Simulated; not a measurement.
# 5 HF + 6 CH3Cl in a periodic box: molecular dynamics

The plan is to see how the packed molecules move, order and perhaps react. The start is relaxed first. Runs: 250 steps of 0.5 fs under a Langevin thermostat at 350 K; 370 steps of 0.5 fs at constant energy, with velocities drawn for 350 K. The molecules were packed at random to 0.927 g/cm³.

All numbers below are computed with an electronic-structure code (DFT PBE, plane waves, PAW, scalar-relativistic, no spin polarisation).

## 1. The structure to begin with

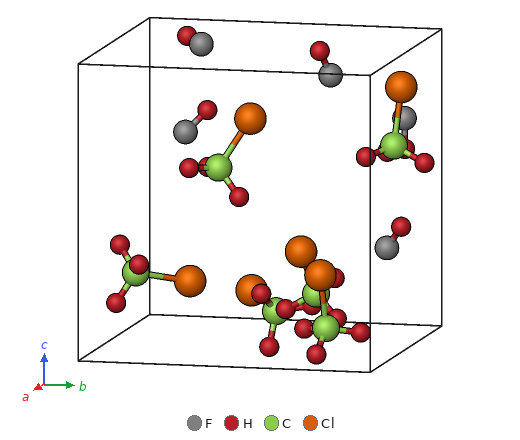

Start, viewed slightly off an axis; fluorine grey, hydrogen red, carbon green, chlorine orange. Each atom of the cell is drawn once.

Its coordinates follow in the input file.

## 2. Relaxing the start

input.yaml

```yaml
accuracy: low
crystal:
  lattice:
    - [8.971101, 0.0, 0.0]
    - [0.0, 8.971101, 0.0]
    - [0.0, 0.0, 8.971101]
  atoms:
    - { symbol: F, position: [0.3381266, 0.6868312, 0.8693097] }
    - { symbol: H, position: [0.3874056, 0.6620356, 0.9575908] }
    - { symbol: F, position: [0.4102917, 0.2619105, 0.9686712] }
    - { symbol: H, position: [0.332271, 0.1942918, 0.9819864] }
    - { symbol: F, position: [0.1311151, 0.8891823, 0.6997151] }
    - { symbol: H, position: [0.1274067, 0.889704, 0.5956826] }
    - { symbol: F, position: [0.4956761, 0.918471, 0.3211467] }
    - { symbol: H, position: [0.531414, 0.9760906, 0.4001376] }
    - { symbol: F, position: [0.9232589, 0.3337731, 0.7559041] }
    - { symbol: H, position: [0.8792577, 0.3977842, 0.8252097] }
    - { symbol: C, position: [0.8949746, 0.8080872, 0.1093431] }
    - { symbol: Cl, position: [0.9590855, 0.8048268, 0.2967733] }
    - { symbol: H, position: [0.8371275, 0.9128099, 0.089372] }
    - { symbol: H, position: [0.9903192, 0.7984945, 0.0349838] }
    - { symbol: H, position: [0.8192892, 0.7148995, 0.0920309] }
    - { symbol: C, position: [0.5972284, 0.9675153, 0.6834251] }
    - { symbol: Cl, position: [0.5875725, 0.9902701, 0.8799954] }
    - { symbol: H, position: [0.6142138, 1.0760684, 0.6320473] }
    - { symbol: H, position: [0.689997, 0.8940356, 0.6568418] }
    - { symbol: H, position: [0.4932261, 0.9188881, 0.6442991] }
    - { symbol: C, position: [0.2087822, 0.4681284, 0.0459072] }
    - { symbol: Cl, position: [0.0572862, 0.347522, 0.0877877] }
    - { symbol: H, position: [0.3021898, 0.440514, 0.1181875] }
    - { symbol: H, position: [0.2402486, 0.4528891, -0.0702374] }
    - { symbol: H, position: [0.174147, 0.5828212, 0.0648255] }
    - { symbol: C, position: [0.5297171, 0.6842372, 0.1633684] }
    - { symbol: Cl, position: [0.6459528, 0.6614251, 0.3221758] }
    - { symbol: H, position: [0.5791432, 0.7672585, 0.090044] }
    - { symbol: H, position: [0.5207067, 0.5779538, 0.1056225] }
    - { symbol: H, position: [0.4200655, 0.7210872, 0.1998452] }
    - { symbol: C, position: [0.4876215, 0.339593, 0.568] }
    - { symbol: Cl, position: [0.4738422, 0.4457358, 0.7347176] }
    - { symbol: H, position: [0.5061082, 0.4149736, 0.4747908] }
    - { symbol: H, position: [0.5806635, 0.2624326, 0.5780698] }
    - { symbol: H, position: [0.3843005, 0.278149, 0.5518342] }
    - { symbol: C, position: [0.8401344, 0.1431998, 0.2624589] }
    - { symbol: Cl, position: [0.7288094, 0.3020329, 0.2220898] }
    - { symbol: H, position: [0.7826165, 0.0746261, 0.3443203] }
    - { symbol: H, position: [0.8573132, 0.0801962, 0.1602465] }
    - { symbol: H, position: [0.9467843, 0.1801681, 0.3068558] }
basis:
  ecutwfc: 420.0
kpoints:
  mp_grid: { grid: [1, 1, 1] }
hamiltonian:
  xc: pbe
scf:
  occupations: { method: fermi_dirac, width: 0.02 }
  lower_state_search: "off"
relax:
  f_tol: 0.3
  max_steps: 15
  adjacent_minimum: "off"
```

On the command line:

```
$ dft run input.yaml --threads 1 --pin off --max-ram 3072MiB --backend cpu --events-out ev --progress --plain --runs-dir out
```

Output, shortened:

```text
Warning: RAYON_NUM_THREADS=1 ignored (pool sized by the plan → 1); use --threads N
[...]
Pseudopotentials: kind: paw
Pseudopotential: F, paw, valence charge 7, recommended cutoff 420 eV (normal), F.paw
Pseudopotential: H, paw, valence charge 1, recommended cutoff 420 eV (normal), H.paw
Pseudopotential: C, paw, valence charge 4, recommended cutoff 420 eV (normal), C.paw
Pseudopotential: Cl, paw, valence charge 7, recommended cutoff 420 eV (normal), Cl.paw
Functional definition: PBE
[...]
Crystal: 40 atoms, lattice volume = 722.000 Å³
Basis set: ecut = 420 eV, 13997 PW (Γ), exchange–correlation on 120×120×120 points (8 copies of the dense FFT grid, shifted against one another)
[...]
Space group: P1 (ITA 1), of the structure as read, at distance tolerance 9.0e-5 Å
k-points: 1
[...]
SCF iter   1: F=—  HF=-12395.392568 eV  |F-HF|=—  |Δ(HF+E_count)|=         —  Δρ=2.68e-3  dr2=7.57e-2  ethr=1.77e-3  ⟨swp⟩=6.0  Hψ=479  notcnv=0  defer=19
[...]
relax step   1: F+E_penalty+E_count = -12395.37130567 eV  Δ(F+E_penalty+E_count) = +0.000e0 eV  max|allowed force component| = 9.747e-1 eV/Å  Δτ_max = 0.0000 Å  (6 SCF iters, dr2 threshold 1.00e-4 eV, accepted)
[...]
relax step   5: F+E_penalty+E_count = -12396.70620065 eV  Δ(F+E_penalty+E_count) = -2.400e-1 eV  max|allowed force component| = 2.085e0 eV/Å  Δτ_max = 0.1950 Å  (6 SCF iters, dr2 threshold 1.00e-4 eV, accepted)
[...]
relax step   6: F+E_penalty+E_count = -12396.94231833 eV  Δ(F+E_penalty+E_count) = -2.361e-1 eV  max|allowed force component| = 6.647e-1 eV/Å  Δτ_max = 0.1933 Å  (6 SCF iters, dr2 threshold 1.00e-4 eV, accepted)
```

## 3. The output, continued: start relaxed

The log, continued:

```text
preconditioner: auto → Resta (q_TF=auto, 2.034 Å⁻¹)  ε∞=2.2  [insulator: Δε(μ)=5.149 eV  Ē_g=13.419 eV  σ=0.020 eV  W_gap=1.00  n_scr=92 (ndim 8)  ℏωp=14.8 eV  f_vac=0.350  D(μ)=0.00/eV (n_scr^D=0)  ε∞_Penn≈2.2]
relax step   7: F+E_penalty+E_count = -12397.07133205 eV  Δ(F+E_penalty+E_count) = -1.290e-1 eV  max|allowed force component| = 5.471e-1 eV/Å  Δτ_max = 0.2000 Å  (8 SCF iters, accepted)
preconditioner: auto → Resta (q_TF=auto, 2.034 Å⁻¹)  ε∞=2.2  [insulator: Δε(μ)=5.155 eV  Ē_g=13.415 eV  σ=0.020 eV  W_gap=1.00  n_scr=92 (ndim 8)  ℏωp=14.8 eV  f_vac=0.347  D(μ)=0.00/eV (n_scr^D=0)  ε∞_Penn≈2.2]
relax step   8: F+E_penalty+E_count = -12397.19159160 eV  Δ(F+E_penalty+E_count) = -1.203e-1 eV  max|allowed force component| = 1.009e0 eV/Å  Δτ_max = 0.1965 Å  (9 SCF iters, accepted)
preconditioner: auto → Resta (q_TF=auto, 2.034 Å⁻¹)  ε∞=2.2  [insulator: Δε(μ)=5.198 eV  Ē_g=13.423 eV  σ=0.020 eV  W_gap=1.00  n_scr=92 (ndim 8)  ℏωp=14.8 eV  f_vac=0.347  D(μ)=0.00/eV (n_scr^D=0)  ε∞_Penn≈2.2]
relax step   9: F+E_penalty+E_count = -12397.32822727 eV  Δ(F+E_penalty+E_count) = -1.366e-1 eV  max|allowed force component| = 9.401e-1 eV/Å  Δτ_max = 0.1982 Å  (6 SCF iters, dr2 threshold 1.00e-4 eV, accepted)
preconditioner: auto → Resta (q_TF=auto, 2.034 Å⁻¹)  ε∞=2.2  [insulator: Δε(μ)=5.268 eV  Ē_g=13.424 eV  σ=0.020 eV  W_gap=1.00  n_scr=92 (ndim 8)  ℏωp=14.8 eV  f_vac=0.347  D(μ)=0.00/eV (n_scr^D=0)  ε∞_Penn≈2.2]
relax step  10: F+E_penalty+E_count = -12397.45248989 eV  Δ(F+E_penalty+E_count) = -1.243e-1 eV  max|allowed force component| = 8.915e-1 eV/Å  Δτ_max = 0.2000 Å  (6 SCF iters, dr2 threshold 1.00e-4 eV, accepted)
preconditioner: auto → Resta (q_TF=auto, 2.034 Å⁻¹)  ε∞=2.2  [insulator: Δε(μ)=5.275 eV  Ē_g=13.427 eV  σ=0.020 eV  W_gap=1.00  n_scr=92 (ndim 8)  ℏωp=14.8 eV  f_vac=0.349  D(μ)=0.00/eV (n_scr^D=0)  ε∞_Penn≈2.2]
relax step  11: F+E_penalty+E_count = -12397.57272160 eV  Δ(F+E_penalty+E_count) = -1.202e-1 eV  max|allowed force component| = 1.290e0 eV/Å  Δτ_max = 0.1949 Å  (5 SCF iters, dr2 threshold 1.00e-4 eV, accepted)
preconditioner: auto → Resta (q_TF=auto, 2.034 Å⁻¹)  ε∞=2.2  [insulator: Δε(μ)=5.231 eV  Ē_g=13.459 eV  σ=0.020 eV  W_gap=1.00  n_scr=92 (ndim 8)  ℏωp=14.8 eV  f_vac=0.352  D(μ)=0.00/eV (n_scr^D=0)  ε∞_Penn≈2.2]
relax step  12: F+E_penalty+E_count = -12397.72449021 eV  Δ(F+E_penalty+E_count) = -1.518e-1 eV  max|allowed force component| = 7.726e-1 eV/Å  Δτ_max = 0.1950 Å  (5 SCF iters, dr2 threshold 1.00e-4 eV, accepted)
preconditioner: auto → Resta (q_TF=auto, 2.034 Å⁻¹)  ε∞=2.2  [insulator: Δε(μ)=5.204 eV  Ē_g=13.473 eV  σ=0.020 eV  W_gap=1.00  n_scr=92 (ndim 8)  ℏωp=14.8 eV  f_vac=0.352  D(μ)=0.00/eV (n_scr^D=0)  ε∞_Penn≈2.2]
relax step  13: F+E_penalty+E_count = -12397.86709538 eV  Δ(F+E_penalty+E_count) = -1.426e-1 eV  max|allowed force component| = 3.439e-1 eV/Å  Δτ_max = 0.1959 Å  (6 SCF iters, dr2 threshold 1.00e-4 eV, accepted)
preconditioner: auto → Resta (q_TF=auto, 2.034 Å⁻¹)  ε∞=2.2  [insulator: Δε(μ)=5.223 eV  Ē_g=13.487 eV  σ=0.020 eV  W_gap=1.00  n_scr=92 (ndim 8)  ℏωp=14.8 eV  f_vac=0.352  D(μ)=0.00/eV (n_scr^D=0)  ε∞_Penn≈2.2]
relax step  14: F+E_penalty+E_count = -12397.97910417 eV  Δ(F+E_penalty+E_count) = -1.120e-1 eV  max|allowed force component| = 2.760e-1 eV/Å  Δτ_max = 0.1948 Å  (9 SCF iters, accepted)
Free energy (F): -12397.979104 eV
Harris-Foulkes:  -12397.979104 eV  (|F-HF|=6.21e-9)
Internal energy: -12397.979104 eV  (E = F + TS)
E sigma→0 (E₀):  -12397.979104 eV
Fermi energy:    -0.658541 eV
--- Per-component energies (eV) ---
  E_band       = -1193.971415
  E_kinetic    = 2844.183597
  E_local      = -9595.590782  (includes V_loc(G=0)·N_el)
  E_nonlocal   = 739.067225
  E_hartree    = 3519.416951
  E_xc         = -1526.462893
  E_vxc        = -1852.641974  (∫ρ·V_xc dr)
  E_paw        = -5566.813593  (= ΣΔE_a)
  E_vpaw       = -367.803229  (= ΣTr[D̂ρ^β])
  E_aug_tail   = -0.020082  (compensation charges beyond the density's cutoff)
  E_ewald      = -2811.759528
  E_smearing   = -0.000000  (= −TS)
  E_closure    = -0.000000  (closes the sum)
  Σ components = -12397.979104   (vs F -12397.979104, Δ=0.00e0)
--- Forces (eV/Å), atoms counted from 1 ---
  atom   1  F      0.10589010     0.11702448    -0.01556567
  atom   2  H     -0.09558811     0.09598616     0.08155204
  atom   3  F     -0.05428135     0.06580240     0.01492489
  atom   4  H     -0.02780912    -0.18640546    -0.04911344
  atom   5  F     -0.02719341    -0.06350897    -0.21881898
  atom   6  H     -0.05460874     0.02826118     0.14507001
  atom   7  F      0.24135793    -0.19200585     0.01035188
  atom   8  H     -0.27598779     0.17846069     0.05832063
  atom   9  F      0.00727190    -0.00157195     0.02182643
  atom  10  H     -0.02932115    -0.00921119    -0.04719087
  atom  11  C      0.01765332     0.00090769     0.02716003
  atom  12  Cl    -0.00640901     0.02597969    -0.04314887
  atom  13  H      0.03582959    -0.01069379     0.02078638
  atom  14  H     -0.02419698    -0.00882436     0.04748282
  atom  15  H      0.03865763     0.03908205     0.00583810
  atom  16  C      0.01511204    -0.01103445    -0.02527495
  atom  17  Cl     0.00621296    -0.02185052    -0.03881759
  atom  18  H     -0.00228782    -0.04423522     0.02187664
  atom  19  H      0.01368993     0.02852275     0.00537122
  atom  20  H      0.07462634     0.03948788    -0.00289313
  atom  21  C     -0.01983957    -0.02449672     0.03319943
  atom  22  Cl     0.05015999     0.04855478    -0.01080688
  atom  23  H     -0.04852958     0.00403553    -0.04866213
  atom  24  H     -0.01152502    -0.01771397    -0.00715996
  atom  25  H      0.00803988    -0.05750693    -0.01845154
[...]
  atom  26  C      0.04924998    -0.07997104    -0.02406829
  atom  27  Cl    -0.02651185    -0.01228923    -0.10506416
  atom  28  H     -0.00555979    -0.07045519     0.02449242
  atom  29  H     -0.03457264     0.10464013     0.04871782
  atom  30  H      0.04819305    -0.03470696    -0.01299508
  atom  31  C      0.02720508     0.01671036     0.03027815
  atom  32  Cl     0.00827376    -0.03038723    -0.02986142
  atom  33  H      0.00459342    -0.00150804     0.03015753
  atom  34  H     -0.03490904     0.03245168    -0.00790983
  atom  35  H      0.02146673     0.01805529     0.02071672
  atom  36  C      0.08643328     0.10188470    -0.01647779
  atom  37  Cl     0.09540836    -0.10078943     0.01424406
  atom  38  H      0.01424251     0.02870319     0.01334788
  atom  39  H     -0.06172793     0.06872648     0.14082008
  atom  40  H     -0.12872178    -0.06409829    -0.09423767
  max |Σ_I F_I| component: 1.69e-5 eV/Å
--- Relaxed structure (14 steps of the walk, 14 accepted, 0 SCFs on fresh bases) ---
  F+E_penalty+E_count = -12397.97910417 eV   max|allowed force component| = 2.760e-1 eV/Å
  atoms:
    - { symbol: F, position: [0.319071048525357, 0.859655175860795, 0.9299757063112144] }
    - { symbol: H, position: [0.42260608189209875, 0.8684805638976563, 0.9033402142889844] }
    - { symbol: F, position: [0.34536065478306965, 0.16895308461342334, 0.9717486881583859] }
    - { symbol: H, position: [0.3147180465543665, 0.06871564711950151, 0.9732408172443522] }
    - { symbol: F, position: [0.058281543041963285, 0.8959910064062965, 0.6230223042964577] }
    - { symbol: H, position: [0.07436569040306101, 0.874340130703383, 0.5214190794979439] }
    - { symbol: F, position: [0.40239959331275027, 0.9833456204907263, 0.37816252329844835] }
    - { symbol: H, position: [0.4795858612145711, 0.9099618775438261, 0.3709651684626225] }
    - { symbol: F, position: [0.8797089497210013, 0.32966204059442705, 0.7146045574750877] }
    - { symbol: H, position: [0.9283763354081581, 0.34794708058084745, 0.8070689361838074] }
    - { symbol: C, position: [0.9535623715406526, 0.7886699441638183, 0.10669607932159375] }
    - { symbol: Cl, position: [1.0899238378625675, 0.8178924564200309, 0.2515649237354868] }
    - { symbol: H, position: [0.8632740932086651, 0.86890536780189, 0.12207402837929275] }
    - { symbol: H, position: [1.0098269171422602, 0.807497847114982, -8.903676866155805e-5] }
    - { symbol: H, position: [0.9119815647256229, 0.6743644982066224, 0.11542122118764803] }
    - { symbol: C, position: [0.6361978737445596, 0.930053211979162, 0.6752456112563728] }
    - { symbol: Cl, position: [0.6336469419025819, 0.9489895539481501, 0.8752293981894395] }
    - { symbol: H, position: [0.6491034409712967, 1.0420537052627423, 0.6288556553404508] }
    - { symbol: H, position: [0.7306959318185094, 0.8586597513440715, 0.6467301857378985] }
    - { symbol: H, position: [0.5302800516171841, 0.879857995920147, 0.6417017006874804] }
    - { symbol: C, position: [0.19235286958092837, 0.46742650832694416, 0.023579029760046832] }
    - { symbol: Cl, position: [0.009116499630209534, 0.38417391444974885, 0.02695338586100399] }
    - { symbol: H, position: [0.260793406836024, 0.4059534511045837, 0.10352016574164077] }
    - { symbol: H, position: [0.23769965816282926, 0.4568032793990381, -0.0887701186335636] }
    - { symbol: H, position: [0.17988501317663214, 0.5843718825134595, 0.05545327459071947] }
    - { symbol: C, position: [0.5247446343231001, 0.6755447211585083, 0.18058141331230085] }
    - { symbol: Cl, position: [0.6158783745824344, 0.7219871747351249, 0.35378276292808275] }
    - { symbol: H, position: [0.5697299132095951, 0.7489327772529145, 0.0943326811909395] }
    - { symbol: H, position: [0.5504141379601317, 0.5587235448278434, 0.15561025968771236] }
    - { symbol: H, position: [0.4051581778384102, 0.6944172574777341, 0.19545622301822352] }
    - { symbol: C, position: [0.49052321379048147, 0.3689223301181935, 0.6003122295911163] }
    - { symbol: Cl, position: [0.4265535516932783, 0.5363019057726127, 0.6908106356432129] }
    - { symbol: H, position: [0.5109777902205891, 0.394734455713899, 0.483027259360829] }
    - { symbol: H, position: [0.593940199191476, 0.33401050128607285, 0.6548903291884431] }
    - { symbol: H, position: [0.4033225247626878, 0.2844355058260031, 0.611302285834788] }
    - { symbol: C, position: [0.8333069603441597, 0.14638340965949095, 0.2909562142085519] }
    - { symbol: Cl, position: [0.6805176496567933, 0.26118901358352287, 0.23009237275151517] }
    - { symbol: H, position: [0.7867534022990155, 0.04479408883704491, 0.3398291789380048] }
    - { symbol: H, position: [0.9016848909221715, 0.11976445565872297, 0.193117616110125] }
    - { symbol: H, position: [0.8993703024287535, 0.20804656232603677, 0.3735608386319999] }
```

It took 75 s on 1 thread of Arm Neoverse V1, shared host; peak memory 0.58 GiB.

Relaxation path:

```csv
step,energy from step 1 (eV/cell),largest force component (eV/Å)
1,0.0000,0.9747
2,-0.5892,0.6728
3,-0.9208,0.5424
4,-1.0948,2.4855
5,-1.3349,2.0846
6,-1.5710,0.6647
7,-1.7000,0.5471
8,-1.8203,1.0089
9,-1.9569,0.9401
10,-2.0812,0.8915
11,-2.2014,1.2904
12,-2.3532,0.7726
13,-2.4958,0.3439
14,-2.6078,0.2760
```

Step 1 is the start.

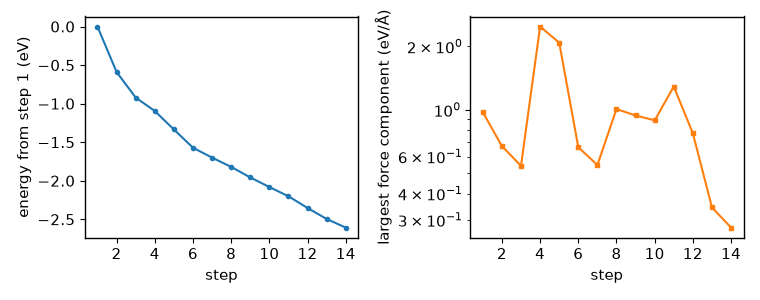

Energy and largest force along the relaxation.

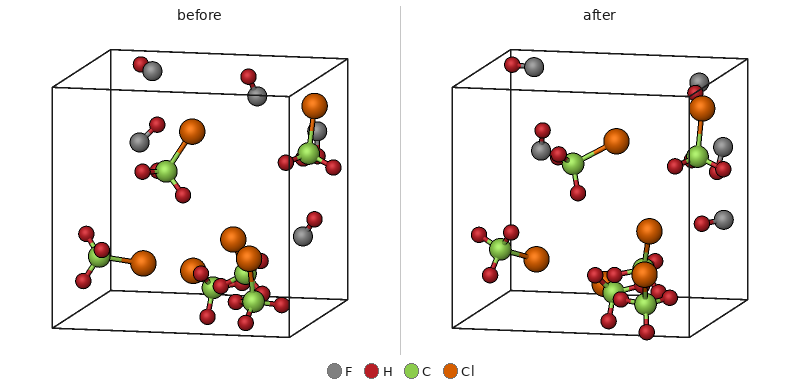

Before and after, at one scale. Each atom of the cell is drawn once.

Largest move: H2, 1.94 Å.

[end of part 1 of 3]
